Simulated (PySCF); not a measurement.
## Electronic structure of C3H3F2N (SMILES [H]/N=C\C=C(F)F) in real space

```xyz
9

N     2.1286    0.3264    0.0273
C     0.9155    0.3850    0.3490
C    -0.2029   -0.2637   -0.3288
C    -1.4582   -0.1471    0.0810
F    -1.8647    0.5508    1.1269
F    -2.4990   -0.7193   -0.5037
H     2.3314   -0.2389   -0.7969
H     0.6674    0.9796    1.2226
H    -0.0045   -0.8668   -1.2026
```

Geometry: GFN2-xTB.

These are results of PBE0/def2-SVPD, SCF density, gas phase (PySCF), not measurements.

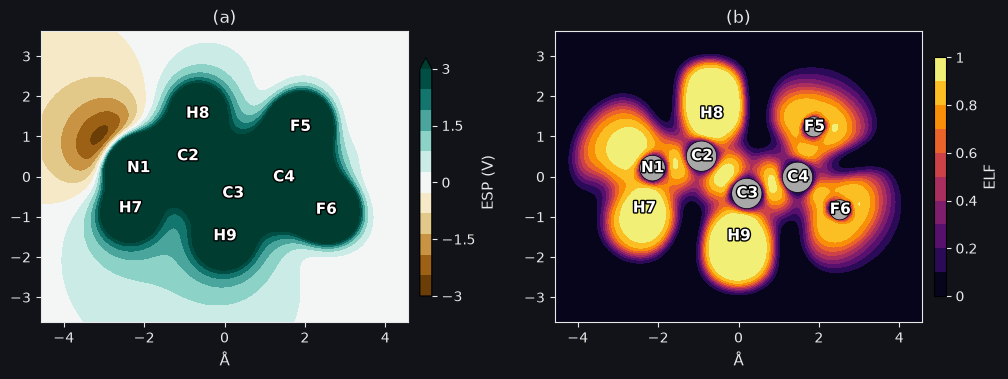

Figure 1. (a) molecular electrostatic potential; (b) ELF on the molecular plane. Grey discs cover the atomic cores in the ELF map.

### Interpret the plot.

- The plane passes through N, C, F and H nuclei.
- C–N (1.26 Å): the ELF peaks at about 0.90 between the atoms: a short, multiple covalent bond.
- C–F (1.32 Å): the ELF peaks at about 0.85 between the atoms; a polar covalent bond.
- C–C (1.33 Å): the ELF peaks at about 0.95 between the atoms: a multiple bond.
- N–H (1.02 Å): the ELF climbs to about 1 towards the hydrogen, as it does in any bond to H; an ordinary covalent bond to hydrogen.
- C–C (1.46 Å): the ELF peaks at about 0.95 between the atoms: a covalent bond.
- The ELF also peaks beside F6, N1 and F5, away from the bonds: lone-pair regions.
- In this plane, outside the dense part of the molecule, the potential is most negative (−2.6 V) near N1.

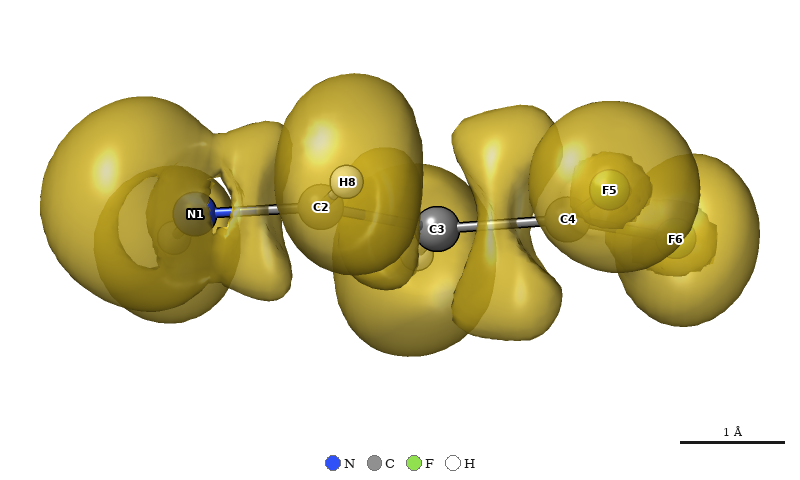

Figure 2. Isosurface of the electron localisation function at 0.75 (yellow), seen from one side. Only the valence region is drawn (cores and ρ < 0.01 e/Å³ removed).

### Where are the electrons localised?

The ELF exceeds this value in two regions between bonded C–C atoms (shared pairs), two regions around hydrogen nuclei, two regions on F in which the atom's valence shell and bonds are merged and one joined region spread over several atoms (H, N), in which their bonds and any lone pairs are merged.

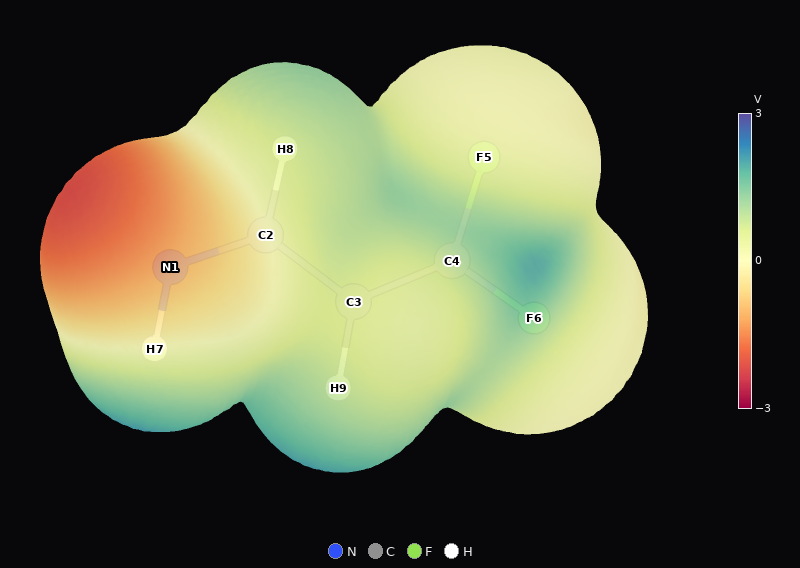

Figure 3. The electrostatic potential painted on the density surface at 0.004 e/bohr³, seen at a tilt; the colour scale runs from red (negative) to blue (positive).

### Which sites attract a positive test charge, and which a negative one?

A positive charge is drawn to the negative regions and a negative charge to the positive ones. The most negative region (about −2.2 V, or −51 kcal/mol for a unit charge) lies over N1, the most positive (about +2.1 V, or +48 kcal/mol for a unit charge) over H7 and H9. N1 is a likely acceptor of a hydrogen bond.

### How polar is the molecule by this calculation?

Its dipole moment is 1.80 D.

Cost: the TDDFT PBE0/def2-SVPD run behind this (9 atoms in its input) needed 17 s (wall time) on one thread of Arm Neoverse V1, with a peak memory of 0.61 GiB. The host was shared with other jobs, which can slow a run.
